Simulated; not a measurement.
## Run report: LuNi$_{2}$Si$_{2}$, single-point calculation

LuNi$_{2}$Si$_{2}$ (I4/mmm, 5 atoms in the cell), computed with DFT PBE, scalar-relativistic, plane waves, PAW, spin-polarised.

The structure was built on a prototype by a generator; it need not be a known phase. Figures and captions count atoms from 1; the log counts them from 0 in places.

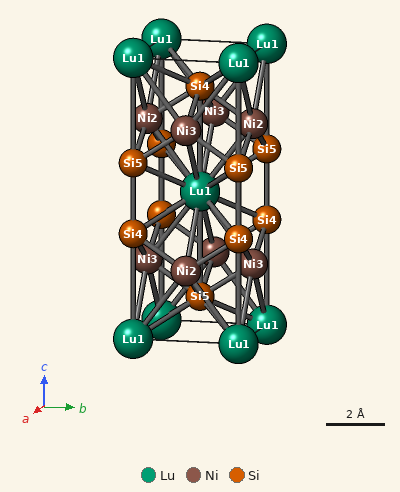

**Figure 1.** The structure (ball-and-stick view of the cell 2 times as large as that of the calculation, set on its symmetry axes, seen slightly off an axis; atoms are numbered from 1 in the order of the input). An atom can appear more than once, as a periodic image.

### Input
```yaml
crystal:
  lattice:
    - [-1.91111821, 1.91111821, 5.00485908]
    - [1.91111821, -1.91111821, 5.00485908]
    - [1.91111821, 1.91111821, -5.00485908]
  atoms:
    - { symbol: Lu, position: [0.0, 0.0, 0.0] }
    - { symbol: Ni, position: [0.75, 0.25, 0.5], spin: 0.8 }
    - { symbol: Ni, position: [0.25, 0.75, 0.5], spin: 0.8 }
    - { symbol: Si, position: [0.374, 0.374, 0.0] }
    - { symbol: Si, position: [0.626, 0.626, 0.0] }
basis:
  ecutwfc: 420
kpoints:
  mp_grid: { grid: [6, 6, 6] }
hamiltonian:
  xc: pbe
scf:
  occupations: { method: gaussian, width: 0.1 }
  lower_state_search: "off"
output:
  forces: true
  stress: true
  eigenvalues: true
  populations: true
magnetization:
  spin_polarized: true
```

Launched with:
```bash
dft run input.yaml --threads 8 --pin off --max-ram 14336MiB --backend cpu --events-out ev --progress --plain --runs-dir out
```

### Log
```
basis.fft_grid_basis auto: the FFT boxes are laid along the combinations [[1, 0, 1], [0, 1, 1], [0, 0, 1]] of the cell's own vectors, 3.822, 3.822 and 5.688 Å long. The dense box has 27×27×40 points. Along the cell's own vectors, as sized, it would have 40×40×40, 2.19 times as many. Of the 16 symmetry operations that the crystal satisfies within crystal.symmetry.tolerance (time reversal apart; of a slab, those that keep its plane) the dense box along the cell's own vectors carries 16, and the one as laid loses 12 of those. basis.fft_grid_basis: typed keeps the cell's own vectors: state it where this run's energies or levels are differenced outside the engine with another run's, or held beside a run that keeps those vectors.
Lu: projections on atomic orbitals take those of the free atom [Kr 4d10] 4f14 5s2 5p6 5d1 6s2, of charge +0.00 (hamiltonian.pseudopotentials.projection_atoms); the dataset's partial waves leave at most 5.1e-5 of an orbital's norm unspanned inside its sphere
Engine: dft, x86_64-unknown-linux-gnu
Pseudopotentials: kind: paw
Pseudopotential: Lu, paw, valence charge 25, recommended cutoff 420 eV (normal), Lu.paw
Pseudopotential: Ni, paw, valence charge 18, recommended cutoff 420 eV (normal), Ni.paw
Pseudopotential: Si, paw, valence charge 4, recommended cutoff 420 eV (normal), Si.paw
Functional definition: PBE
  parameter kappa = 0.804
  parameter beta = 0.06672455060314922
  exchange = pbe_x(kappa = kappa, mu = beta*pi^2/3)
  correlation = pbe_c(beta = beta)
Crystal: 5 atoms, lattice volume = 73.118 Å³
Basis set: ecut = 420 eV, 1421 PW (Γ), FFT grids on a1+a3, a2+a3, a3, exchange–correlation on 54×54×80 points (8 copies of the dense FFT grid, shifted against one another)
Bands: 43, of which v1, the nominal top of the filled ones, is band 35 counted from 1 (34 counted from 0)
Symmetry: 16 space group operations
Space group: I4/mmm (ITA 139), of the structure as read, at distance tolerance 4.2e-5 Å
Magnetic group: BNS 139.531 (UNI 1191), of the structure as read, at distance tolerance 4.2e-5 Å
k-points: 30 of 216
Non-local potential: Lu, projectors of the file, l = 0: 3, l = 1: 2, l = 2: 2, l = 3: 3
Non-local potential: Ni, projectors of the file, l = 0: 3, l = 1: 2, l = 2: 3, l = 3: 1
Non-local potential: Si, projectors of the file, l = 0: 2, l = 1: 2, l = 2: 2
PAW form: soft (Blöchl's): semilocal exchange-correlation on the pseudo side does not see the compensation charge
PAW one-centre angular grid: Lu, 590 points (default); XC on 64 Gauss nodes
PAW one-centre angular grid: Ni, 590 points (default); XC on 64 Gauss nodes
PAW one-centre angular grid: Si, 110 points (default); XC on 64 Gauss nodes
Initial density: superposition of atomic densities (chi_scale 0.1, normalization cell, long waves kept (reshape's long-wave potential 0.00 eV rms))
Starting moments: Σ|m| = 1.6 μB on 2 of 5 sites
Initial wavefunctions: pseudopotential atomic-orbital guess
Functional: x = pbe(κ = 0.804, μ = 0.2195149727645171), c = pbe(β = 0.06672455060314922)
SCF iter   1: F=—  HF=-27687.874702 eV  |F-HF|=—  |Δ(HF+E_count)|=         —  Δρ=6.91e-2 (↑6.91e-2 ↓3.85e-2)  dr2=5.68e0  dr2_m=2.58e-1  M=0.949 μB ∫|m|=1.068 μB  β_m=0.30  ethr=3.10e-3  ⟨swp⟩=7.3  Hψ=11755  notcnv=0
preconditioner: auto → Kerker (q_TF=auto, 2.702 Å⁻¹)  [metal: Δε(μ)=0.006 eV  Ē_g=10.390 eV  σ=0.100 eV  W_gap=0.03  n_scr=32 (ndim 8)  ℏωp=31.0 eV  f_vac=0.000  D(μ)=3.68/eV (n_scr^D=32)]
spin=Collinear: Kerker preconditioning applied to the charge; magnetization (m = ρ↑ − ρ↓) channel mixes plain (no charge-response kernel on spin).
SCF iter   2: F=—  HF=-27687.572186 eV  |F-HF|=—  |Δ(HF+E_count)|=   3.03e-1  Δρ=7.05e-2 (↑1.31e-2 ↓7.05e-2)  dr2=2.88e0  dr2_m=8.49e-1  M=0.427 μB ∫|m|=0.538 μB  β_m=0.30  ethr=3.10e-3  ⟨swp⟩=4.0  Hψ=5906  notcnv=0  defer=150
SCF iter   3: F=—  HF=-27687.389082 eV  |F-HF|=—  |Δ(HF+E_count)|=   1.83e-1  Δρ=2.82e-2 (↑2.11e-2 ↓2.82e-2)  dr2=2.52e-1  dr2_m=3.44e-1  M=0.502 μB ∫|m|=0.592 μB  β_m=0.30  ethr=3.10e-3  ⟨swp⟩=2.9  Hψ=4093  notcnv=0  defer=141
SCF iter   4: F=—  HF=-27687.461881 eV  |F-HF|=—  |Δ(HF+E_count)|=   7.28e-2  Δρ=2.19e-2 (↑2.19e-2 ↓1.51e-2)  dr2=2.37e-2  dr2_m=2.23e-1  M=0.447 μB ∫|m|=0.536 μB  β_m=0.30  ethr=3.66e-4  ⟨swp⟩=3.1  Hψ=6235  notcnv=0  defer=149
SCF iter   5: F=—  HF=-27687.458618 eV  |F-HF|=—  |Δ(HF+E_count)|=   3.26e-3  Δρ=2.41e-2 (↑9.74e-3 ↓2.41e-2)  dr2=1.55e-1  dr2_m=1.89e-1  M=0.357 μB ∫|m|=0.441 μB  β_m=0.30  ethr=3.44e-5  ⟨swp⟩=3.0  Hψ=7097  notcnv=0  defer=149
SCF iter   6: F=—  HF=-27687.451455 eV  |F-HF|=—  |Δ(HF+E_count)|=   7.16e-3  Δρ=1.39e-2 (↑1.39e-2 ↓1.00e-2)  dr2=8.65e-3  dr2_m=9.59e-2  M=0.362 μB ∫|m|=0.434 μB  β_m=0.30  ethr=3.44e-5  ⟨swp⟩=2.0  Hψ=4096  notcnv=0  defer=149
SCF iter   7: F=—  HF=-27687.462379 eV  |F-HF|=—  |Δ(HF+E_count)|=   1.09e-2  Δρ=1.26e-2 (↑1.26e-2 ↓6.63e-3)  dr2=2.19e-2  dr2_m=6.14e-2  M=0.342 μB ∫|m|=0.405 μB  β_m=0.30  ethr=1.25e-5  ⟨swp⟩=2.0  Hψ=3960  notcnv=0  defer=149
SCF iter   8: F=—  HF=-27687.464088 eV  |F-HF|=—  |Δ(HF+E_count)|=   1.71e-3  Δρ=9.67e-3 (↑7.40e-3 ↓9.67e-3)  dr2=2.80e-3  dr2_m=4.87e-2  M=0.304 μB ∫|m|=0.361 μB  β_m=0.30  ethr=1.25e-5  ⟨swp⟩=2.2  Hψ=4112  notcnv=0  defer=149
Mixer restart at iter 8: flushing history
spin-set hold released at iteration 8 (site moments contracting): the magnetisation degrees of freedom join the quasi-Newton model from the next iteration; the mixer history was flushed
SCF iter   9: F=—  HF=-27687.467222 eV  |F-HF|=—  |Δ(HF+E_count)|=   3.13e-3  Δρ=7.39e-3 (↑6.64e-3 ↓7.39e-3)  dr2=4.16e-4  dr2_m=3.29e-2  M=0.286 μB ∫|m|=0.335 μB  β_m=0.54  ethr=4.06e-6  ⟨swp⟩=1.8  Hψ=3418  notcnv=0  defer=149
SCF iter  10: F=—  HF=-27687.478694 eV  |F-HF|=—  |Δ(HF+E_count)|=   1.15e-2  Δρ=7.87e-3 (↑1.65e-3 ↓7.87e-3)  dr2=4.77e-2  dr2_m=6.92e-3  M=0.189 μB ∫|m|=0.215 μB  β_m=0.45  ethr=6.03e-7  ⟨swp⟩=3.4  Hψ=6647  notcnv=0  defer=149
SCF iter  11: F=—  HF=-27687.474536 eV  |F-HF|=—  |Δ(HF+E_count)|=   4.16e-3  Δρ=1.91e-3 (↑1.91e-3 ↓4.85e-4)  dr2=1.47e-3  dr2_m=7.18e-4  M=0.148 μB ∫|m|=0.164 μB  β_m=0.69  ethr=6.03e-7  ⟨swp⟩=3.4  Hψ=6414  notcnv=0  defer=149
SCF iter  12: F=—  HF=-27687.475219 eV  |F-HF|=—  |Δ(HF+E_count)|=   6.83e-4  Δρ=1.54e-3 (↑1.54e-3 ↓4.13e-4)  dr2=1.37e-3  dr2_m=3.75e-4  M=0.119 μB ∫|m|=0.130 μB  β_m=0.79  ethr=6.03e-7  ⟨swp⟩=3.0  Hψ=4626  notcnv=0  defer=149
SCF iter  13: F=—  HF=-27687.475566 eV  |F-HF|=—  |Δ(HF+E_count)|=   3.47e-4  Δρ=1.40e-3 (↑1.40e-3 ↓5.71e-4)  dr2=2.04e-3  dr2_m=1.59e-4  M=0.087 μB ∫|m|=0.094 μB  β_m=0.79  ethr=6.03e-7  ⟨swp⟩=3.0  Hψ=4692  notcnv=0  defer=149
SCF iter  14: F=—  HF=-27687.475554 eV  |F-HF|=—  |Δ(HF+E_count)|=   1.12e-5  Δρ=2.87e-4 (↑2.87e-4 ↓1.90e-4)  dr2=1.52e-5  dr2_m=3.74e-5  M=0.041 μB ∫|m|=0.043 μB  β_m=0.86  ethr=6.03e-7  ⟨swp⟩=2.3  Hψ=5122  notcnv=0  defer=149
SCF iter  15: F=—  HF=-27687.475596 eV  |F-HF|=—  |Δ(HF+E_count)|=   4.14e-5  Δρ=2.66e-4 (↑7.65e-5 ↓2.66e-4)  dr2=3.32e-5  dr2_m=1.46e-5  M=0.026 μB ∫|m|=0.028 μB  β_m=0.93  ethr=2.21e-8  ⟨swp⟩=2.7  Hψ=5435  notcnv=0  defer=149
SCF iter  16: F=—  HF=-27687.475618 eV  |F-HF|=—  |Δ(HF+E_count)|=   2.18e-5  Δρ=1.03e-4 (↑1.03e-4 ↓3.18e-5)  dr2=1.11e-5  dr2_m=9.96e-7  M=0.006 μB ∫|m|=0.006 μB  β_m=0.96  ethr=2.21e-8  ⟨swp⟩=2.2  Hψ=4292  notcnv=0  defer=149
SCF iter  17: F=—  HF=-27687.475618 eV  |F-HF|=—  |Δ(HF+E_count)|=   6.03e-7  Δρ=3.92e-5 (↑3.92e-5 ↓3.37e-5)  dr2=3.40e-6  dr2_m=9.00e-9  M=0.001 μB ∫|m|=0.001 μB  β_m=0.85  ethr=1.60e-8  ⟨swp⟩=2.1  Hψ=3693  notcnv=0  defer=149
iter 18 did not close the SCF: its close was put off for a magnetic moment that had not settled (scf_convergence_deferred on its scf_iter line)
SCF iter  18: F=-27687.475618 eV  HF=-27687.475618 eV  |F-HF|=2.83e-8  |Δ(HF+E_count)|=   2.78e-7  Δρ=5.62e-6 (↑2.38e-6 ↓5.62e-6)  dr2=2.84e-8  dr2_m=3.19e-9  M=-0.000 μB ∫|m|=0.000 μB  β_m=0.81  ethr=1.45e-10  ⟨swp⟩=12.1  Hψ=17663  notcnv=0
iter 19 did not close the SCF: its close was put off for a magnetic moment that had not settled (scf_convergence_deferred on its scf_iter line)
SCF iter  19: F=-27687.475618 eV  HF=-27687.475618 eV  |F-HF|=2.62e-10  |Δ(HF+E_count)|=  6.69e-10  Δρ=7.71e-7 (↑7.71e-7 ↓5.24e-7)  dr2=7.48e-10  dr2_m=1.69e-10  M=0.000 μB ∫|m|=0.000 μB  β_m=0.90  ethr=4.12e-11  ⟨swp⟩=3.2  Hψ=10004  notcnv=0
SCF iter  20: F=-27687.475618 eV  HF=-27687.475618 eV  |F-HF|=1.02e-10  |Δ(HF+E_count)|=  3.42e-10  Δρ=2.74e-7 (↑2.74e-7 ↓1.53e-7)  dr2=1.20e-10  dr2_m=5.36e-12  M=0.000 μB ∫|m|=0.000 μB  ethr=1.08e-12  ⟨swp⟩=2.0  Hψ=8470  notcnv=0
WARN: the starting moments were not kept: the SCF closed with an absolute magnetisation of 1.6e-5 μB, where they sum to 1.6 μB in size (2 sites). That is at most 0.1 of that sum. Measured as dr2_m measures the in/out step, that magnetisation stands 1.9e-10 eV from none, at or under the dr2_threshold of 1.0e-7 eV: it is no larger than a step whose dr2_m would equal this threshold. The system may hold no moment; this SCF shows only that its start led to no more than that. To try another start: raise the starting moments (crystal.atoms[].spin, magnetization.per_species, magnetization.initial_magnetization, or on a non-collinear deck that types none of these the spinor_matrix: blocks that start its atoms; where the total moment is fixed, keep their sum and leave initial_magnetization as it is; typed ones take the place of any that the run laid by itself, positive ones on a crystal's lanthanoids without a Hubbard term where scf.initial_density.shell_occupations: [] is typed) or, if the notice of its spin-set hold's release reads "site moments contracting" or "site moments show no strong build", lengthen the hold (scf.mixing.spin_hold: { on: { confirm: 4 } }). Each may lead to a state that holds a moment. A second SCF, from the converged charge density, with the starting moments and any scf.initial_density.shell_occupations laid on it anew, would have followed, and was not run: the deck does not ask for one (magnetization.retry_lost_moments is false, the default). To let it run, set magnetization.retry_lost_moments: true and run the deck again, where that key's refused combinations let it; where memory then withholds it, that run's warning says so.
SCF 1 converged in 20 iterations: F = -27687.475618 eV  dr2 = 1.20e-10
  greatest PAW one-centre occupation: 1.000 electrons in one spin orbital (limit 2), on the Ni atom at site 2 (counted from 0), in its partial waves of l = 1
```

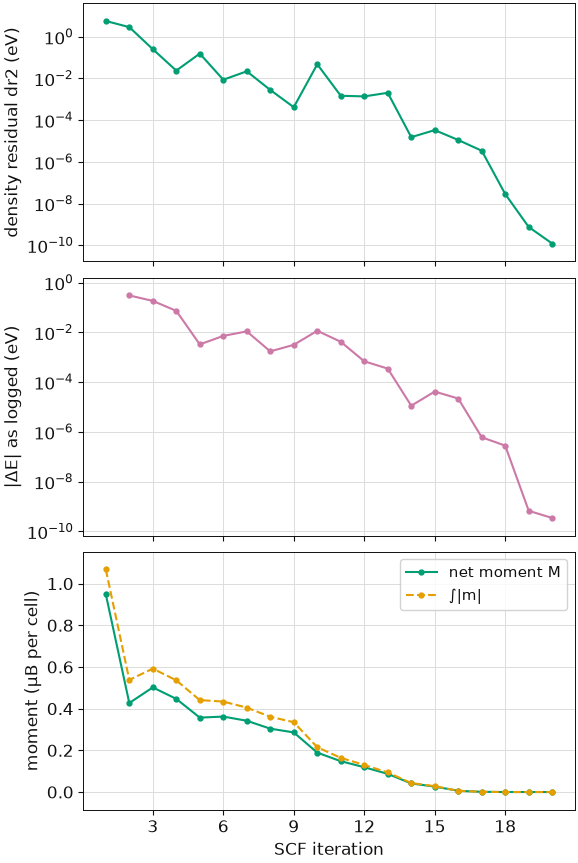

**Figure 2.** Convergence of the self-consistent field: density residual dr2, size of the energy change and magnetic moment against the SCF iteration. The residual falls unevenly and jumps up by a factor of two or more 4 times on the way down. The net moment goes from 0.9 to 0.0 μB per cell, and ∫|m| falls to zero.

```
SCF converged after 20 iterations
Magnetization: 0.0000 μB (34.5000 up, 34.5000 down)
Absolute magnetization: 0.0000 μB (∫|ρ↑−ρ↓|, with the PAW one-centre terms)
Spin contamination: 0.0000 ħ² per cell (⟨S²⟩ above its minimum at these occupations)
Per-site moments (μB) at R_I (Å): [(1.2731783611513177e-6, 1.2302900037320905), (5.528563180879055e-6, 0.940008018741649), (5.5285631807851815e-6, 0.940008018741649), (3.400283610080984e-7, 0.940008018741649), (3.400283608888635e-7, 0.940008018741649)]
Free energy (F): -27687.475618 eV
Harris-Foulkes:  -27687.475618 eV  (|F-HF|=1.02e-10)
Internal energy: -27687.453974 eV  (E = F + TS)
E sigma→0 (E₀):  -27687.464796 eV
Entropy (-TS):   -0.021644 eV (-4.329 meV/atom)
Fermi energy:    14.929292 eV
--- Per-component energies (eV) ---
  E_band       = -587.821867
  E_kinetic    = 1074.751435
  E_local      = -15431.123852  (includes V_loc(G=0)·N_el)
  E_nonlocal   = 1895.272011
  E_hartree    = 6577.248343
  E_xc         = -503.601319
  E_vxc        = -577.825732  (∫ρ·V_xc dr)
  E_paw        = -11659.152058  (= ΣΔE_a)
  E_vpaw       = -703.394293  (= ΣTr[D̂ρ^β])
  E_aug_tail   = 0.001138  (compensation charges beyond the density's cutoff)
  E_ewald      = -9640.849674
  E_smearing   = -0.021644  (= −TS)
  E_closure    = -0.000000  (closes the sum)
  Σ components = -27687.475618   (vs F -27687.475618, Δ=0.00e0)
--- Forces (eV/Å), atoms counted from 1 ---
  atom   1  Lu    -0.00000000     0.00000000     0.00000000
  atom   2  Ni     0.00000000     0.00000000     0.00000000
  atom   3  Ni    -0.00000000     0.00000000    -0.00000000
  atom   4  Si     0.00000000    -0.00000000     0.66733893
  atom   5  Si    -0.00000000    -0.00000000    -0.66733893
  max |Σ_I F_I| component: 2.43e-17 eV/Å
--- Stress (GPa, compression-positive) ---
        3.214804      -0.000000       0.000000
       -0.000000       3.214804      -0.000000
        0.000000      -0.000000      -5.947356
  P = ⅓ Tr σ = 0.1608 GPa (1.608 kbar)
--- Band table (eV; the first three rows and the last of 60) ---
  k-point 0 ↑: bands = ["-88.4502", "-88.4430", "-48.8668", "-48.8662", "-48.8662", "-48.8582", "-48.8228", "-48.8228", "-40.8882", "-11.5960", "-11.5579", "-11.5579", "3.6575", "8.0110", "8.9734", "10.2776", "10.2776", "10.2846", "10.3090", "10.3090", "10.3169", "10.3483", "11.4807", "11.4807", "11.7242", "11.7467", "12.7123", "12.7123", "13.0787", "13.1570", "13.5909", "13.9350", "13.9350", "14.2099", "14.5208", "17.0092", "17.0092", "18.4392", "19.0701", "19.1086", "20.0772", "20.1898", "20.8619"]
  k-point 1 ↑: bands = ["-88.4493", "-88.4439", "-48.8674", "-48.8657", "-48.8592", "-48.8544", "-48.8348", "-48.8218", "-40.8869", "-11.5898", "-11.5860", "-11.5820", "4.2134", "7.9632", "9.4204", "10.2479", "10.2817", "10.2959", "10.3010", "10.3104", "10.3282", "10.3424", "10.8881", "11.5350", "11.6739", "11.8393", "11.9329", "12.9072", "13.0081", "13.1377", "13.3275", "13.3831", "13.7232", "14.1502", "14.6242", "15.1423", "18.2568", "18.8615", "19.0651", "19.7948", "20.4816", "21.3877", "21.4596"]
  k-point 2 ↑: bands = ["-88.4475", "-88.4457", "-48.8698", "-48.8635", "-48.8613", "-48.8589", "-48.8307", "-48.8198", "-40.8845", "-11.6348", "-11.6301", "-11.5779", "5.4594", "7.9878", "9.3562", "10.0818", "10.2935", "10.3018", "10.3102", "10.3170", "10.3469", "10.3493", "10.3864", "11.0906", "11.7178", "12.0398", "12.1406", "12.6311", "12.6453", "12.8108", "13.1162", "13.2684", "13.2761", "13.7127", "14.6739", "14.8344", "17.8308", "18.7183", "19.0559", "20.0331", "20.2391", "20.2626", "20.5480"]
  k-point 29 ↓: bands = ["-88.4502", "-88.4430", "-48.8668", "-48.8662", "-48.8662", "-48.8582", "-48.8228", "-48.8228", "-40.8881", "-11.6019", "-11.5578", "-11.5578", "5.0897", "5.1130", "10.1678", "10.2706", "10.2847", "10.2847", "10.3019", "10.3084", "10.3170", "10.3170", "11.3971", "11.3971", "11.7840", "11.9550", "12.3804", "12.5674", "12.5674", "13.6099", "14.2099", "14.2305", "14.2305", "14.5392", "15.4972", "17.7864", "17.7864", "18.3078", "18.3273", "18.6232", "20.0840", "20.4031", "20.4031"]
--- Löwdin populations: 5 sites ---
  site symbol       q [e]    m [muB]
     0     Lu     24.8537     0.0000
     1     Ni     17.4743     0.0000
     2     Ni     17.4743     0.0000
     3     Si      4.3322     0.0000
     4     Si      4.3322     0.0000
  spilling = 0.007729 (of n_electrons = 69.000000)
```

### File populations.tsv
```
# site	symbol	l	j	q_up	q_dn
# orbitals = lowdin
# n_electrons = 69.000000
# spilling = 0.007729
# projection_atom_Lu: [Kr 4d10] 4f14 5s2 5p6 5d1 6s2
0	Lu	0_5S	-	0.992121	0.992121
0	Lu	0_6S	-	0.242579	0.242579
0	Lu	1_5P	-	2.994898	2.994898
0	Lu	2_5D	-	1.203534	1.203531
0	Lu	3_4F	-	6.993722	6.993722
1	Ni	0_3S	-	0.993066	0.993066
1	Ni	0_4S	-	0.279481	0.279481
1	Ni	1_3P	-	2.996727	2.996727
1	Ni	2_3D	-	4.467873	4.467868
2	Ni	0_3S	-	0.993066	0.993066
2	Ni	0_4S	-	0.279481	0.279481
2	Ni	1_3P	-	2.996727	2.996727
2	Ni	2_3D	-	4.467873	4.467868
3	Si	0_3S	-	0.632488	0.632488
3	Si	1_3P	-	1.533610	1.533609
4	Si	0_3S	-	0.632488	0.632488
4	Si	1_3P	-	1.533610	1.533609
```

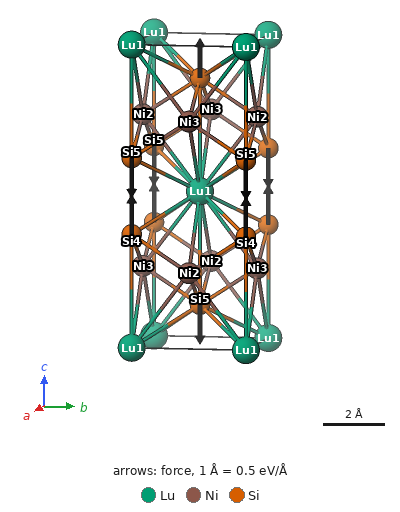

**Figure 3.** Forces on the atoms as black arrows (ball-and-stick view of the cell 2 times as large as that of the calculation, set on its symmetry axes, seen slightly off an axis; atoms are numbered from 1 in the order of the input). The largest act on Si4, Si5 (0.67 eV/Å). The geometry is not a stationary point of this energy.

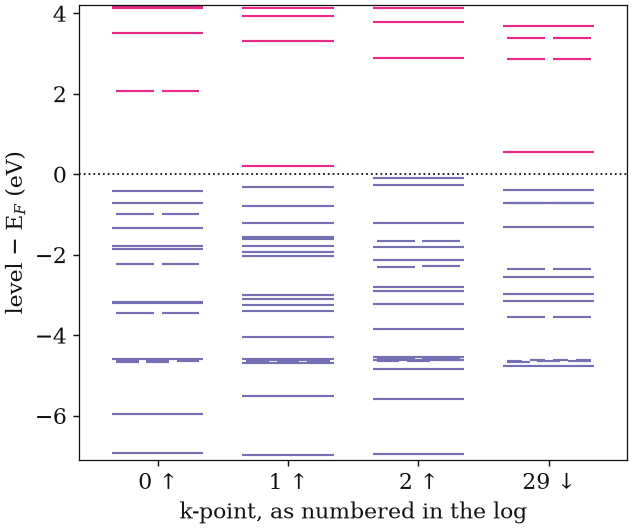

**Figure 4.** Kohn–Sham levels near the Fermi level (dotted) at the few k-points that the log prints; levels within 0.02 eV of each other stand side by side. The system is metallic on the full mesh.

### Summary

- outcome: converged
- space group (tolerance 0.01 Å): I4/mmm (139)
- electrons treated: 69
- free energy: −27687.4756 eV
- Fermi energy: 14.929 eV
- gap on the k-point mesh: none (metallic)
- net moment of the cell: 0.00 μB
- integrated absolute moment: 0.00 μB
- pressure: 0.16 GPa
- largest force (length of the vector): 0.667 eV/Å
- hardware: 8 threads of Intel Xeon (Granite Rapids), 32 GiB of memory available, shared host
- wall time: 2.1 s (CPU time 13 s)
- peak memory: 0.64 GiB

The electronic state found may not be the lowest one. The program warns: some starting moments were not kept.
